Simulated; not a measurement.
# Hf2C: a trial structure relaxed

Where does Hf2C go from the start given, anti-cadmium chloride type (R-3m, No. 166)?

Method: DFT PBE, scalar-relativistic, plane waves, PAW.

## Step 1: Starting point

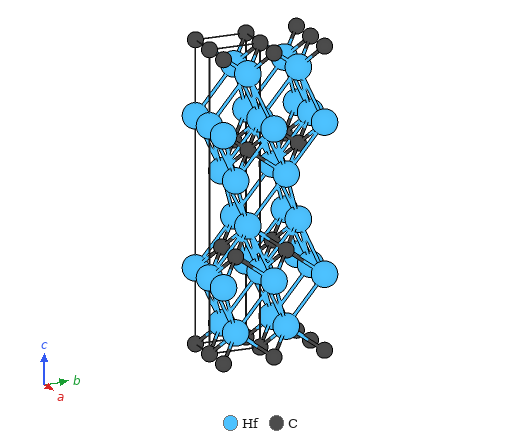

The starting structure, seen slightly off an axis (hafnium blue, carbon dark grey). 2×2×1 cells are drawn. Atoms on the faces are drawn again on the opposite ones. The cell drawn here is the conventional one.

As a file:

```xyz
3
Lattice="1.6652 0.9614 5.0293 -1.6652 0.9614 5.0293 0.0000 -1.9228 5.0293" Properties=species:S:1:pos:R:3 pbc="T T T"
Hf    0.0000    0.0000   11.3159
Hf    0.0000    0.0000    3.7720
C     0.0000    0.0000    0.0000
```

## Step 2: A first look at the start

input.yaml reads:

```yaml
crystal:
  lattice:
    - [1.6651927116, 0.9613994603, 5.0293079667]
    - [-1.6651927116, 0.9613994603, 5.0293079667]
    - [0.0, -1.9227989206, 5.0293079667]
  atoms:
    - { symbol: Hf, position: [0.75, 0.75, 0.75] }
    - { symbol: Hf, position: [0.25, 0.25, 0.25] }
    - { symbol: C, position: [0.0, 0.0, 0.0] }
basis:
  ecutwfc: 420
kpoints:
  mp_grid: { grid: [6, 6, 6] }
hamiltonian:
  xc: pbe
scf:
  occupations: { method: gaussian, width: 0.1 }
  lower_state_search: "off"
output:
  forces: true
  stress: true
  eigenvalues: true
```

Started as:

```sh
> dft run input.yaml --threads 1 --pin off --max-ram 2560MiB --backend cpu --events-out ev --progress --plain --runs-dir out
```

What it wrote, cut to the lines that bear on the results:

```text
[...]
SCF converged after 8 iterations
Free energy (F): -31695.468583 eV
[...]
E sigma→0 (E₀):  -31695.461762 eV
Entropy (-TS):   -0.013644 eV (-4.548 meV/atom)
Fermi energy:    19.773353 eV
[...]
--- Forces (eV/Å), atoms counted from 1 ---
  atom   1  Hf     0.00000000    -0.00000000    -0.99957370
  atom   2  Hf     0.00000000     0.00000000     0.99957370
  atom   3  C      0.00000000    -0.00000000    -0.00000000
[...]
--- Stress (GPa, compression-positive) ---
       -3.414554       0.000000       0.000000
        0.000000      -3.414554      -0.000000
        0.000000      -0.000000       7.358096
  P = ⅓ Tr σ = 0.1763 GPa (1.763 kbar)
--- Band table (eV; the first three rows and the last of 32) ---
[...]
```

It took 6.5 s on 1 thread of Intel Xeon Platinum 8259CL at 2.50GHz (Skylake/Cascade Lake), shared host; peak memory 0.41 GiB.

From the probe: pressure 0.2 GPa, largest force 1.00 eV/Å, gap on this mesh none (metal). With stress or forces this large, a rough relaxation on a coarse mesh goes ahead of the careful one.

(Part 1 of 3 ends here.)
